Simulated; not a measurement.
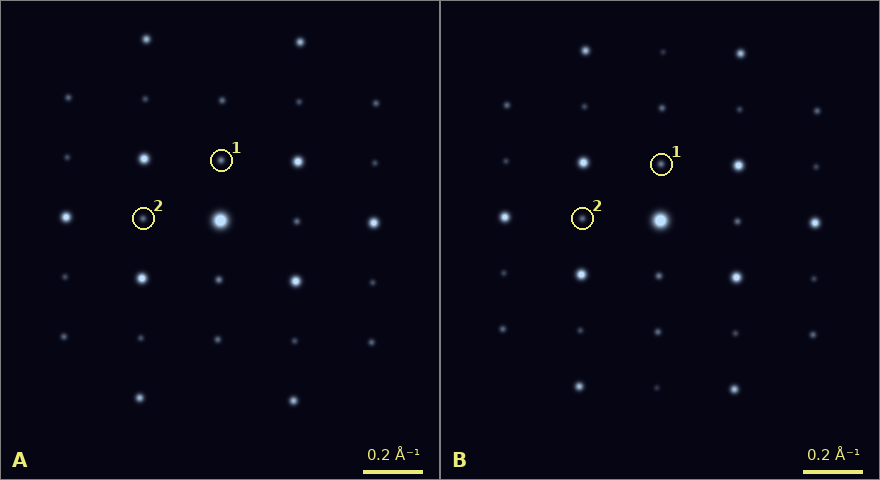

Kinematic electron diffraction patterns (200 kV, B = 0.5 Å², same scale) along [1-10] of the run's own cell, for the start and the end of one relaxation of Cu2SiIrS4 with DFT, PAW plane waves, r2scan. k mesh 6×6×6. The start is a generated model structure, and the relaxation ends in the nearest stationary point of its symmetry, not necessarily the ground state. Spot 1 is 0 0 -1 and spot 2 is 1 1 1 in both.

Start structure:

```
Ir Si Cu S
1.0
     0.00000    5.32421    0.00000
     5.32421    0.00000    0.00000
     2.66210    2.66210   -5.21660
Ir Si Cu S
1 1 2 4
Direct
  0.00000 0.00000 0.00000
  0.50000 0.50000 0.00000
  0.75000 0.25000 0.50000
  0.25000 0.75000 0.50000
  0.39310 0.39310 0.75340
  0.60690 0.14650 0.24660
  0.85350 0.85350 0.75340
  0.14650 0.60690 0.24660
```

### Which pattern belongs to the start structure, and which to the relaxed one?

B is the start: its cell gives d(1) = 5.217 Å, d(2) = 3.765 Å and an angle of 90.0°. A is the relaxed structure, with d(1) = 4.884 Å (-6.4 %), d(2) = 3.796 Å (+0.8 %) and 90.0°.

### Summarise the relaxation behind the change.

The volume changed by -4.8 % to 17.59 Å³ an atom; with the mean shift removed, the atoms moved by up to 0.07 Å relative to the cell; the space group stayed I-42m (No. 121); the free energy fell by 39 meV an atom. Relaxed cell: a = 5.368 Å, b = 5.368 Å, c = 6.186 Å, α = 64.29°, β = 64.29°, γ = 90.00°.

Run time: the run behind this (8 atoms in its input) took 3.6 min of wall time on 2 threads of Arm Neoverse V1, with a peak memory of 0.86 GiB. Command: `dft run input.yaml --threads 2 --pin off --max-ram 3584MiB --backend cpu --events-out ev --progress --plain --runs-dir out`. The host was shared, and the program was a development build.
